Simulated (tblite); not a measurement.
# C5H9F3OSi: the cost of one run

Computed with tblite 0.8.0 and PySCF 2.14.0, with density-fitted response routines of our own, on a single molecule in the gas phase. Atoms count from 0, in the outputs and in this text.

## 1. The molecule as given

19 atoms, charge 0, multiplicity 1; geometry from: force field or distance geometry start.

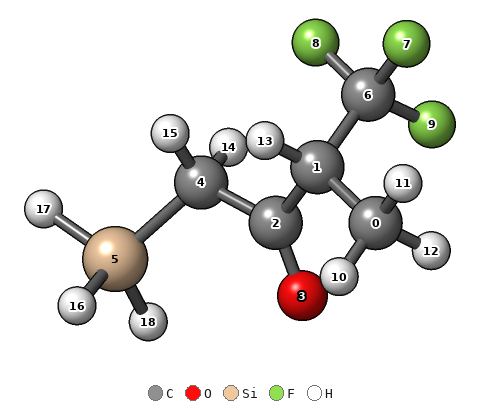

As it starts; carbon grey, oxygen red, silicon light orange, fluorine green, hydrogen white, atoms numbered; sticks join atoms by distance.

## 2. Geometry optimisation with GFN2-xTB

What the job is given:

```
{"job": {"kind": "relax", "xc": "GFN2-xTB", "basis": "xTB"}, "charge": 0, "multiplicity": 1}
C     -1.993400    -1.270200    -0.483600
C     -1.124600    -0.030500    -0.305800
C      0.282700    -0.421000     0.176800
O      0.510200    -1.534900     0.606200
C      1.352700     0.642300     0.103300
Si     3.063300     0.035500    -0.265800
C     -1.718000     0.921100     0.704200
F     -2.957700     1.293900     0.333900
F     -0.983100     2.048700     0.804700
F     -1.813800     0.380500     1.945100
H     -1.547700    -1.971400    -1.190000
H     -2.988200    -0.990100    -0.875100
H     -2.161100    -1.798900     0.472300
H     -1.017200     0.457800    -1.272500
H      1.339800     1.201600     1.045500
H      1.077400     1.352400    -0.682500
H      3.091000    -0.702500    -1.546800
H      3.971200     1.199500    -0.415800
H      3.606600    -0.804400     0.838300
```

Started as:

```bash
$ OMP_NUM_THREADS=1 python probes_run.py task.json out
```

One launch serves the whole session: the jobs run in the order shown.

Q: Estimate the wall time and peak memory of this first job on 1 thread of Intel Xeon at 2.50GHz, shared host.

About 4 s, with a peak of 0.18 GiB.
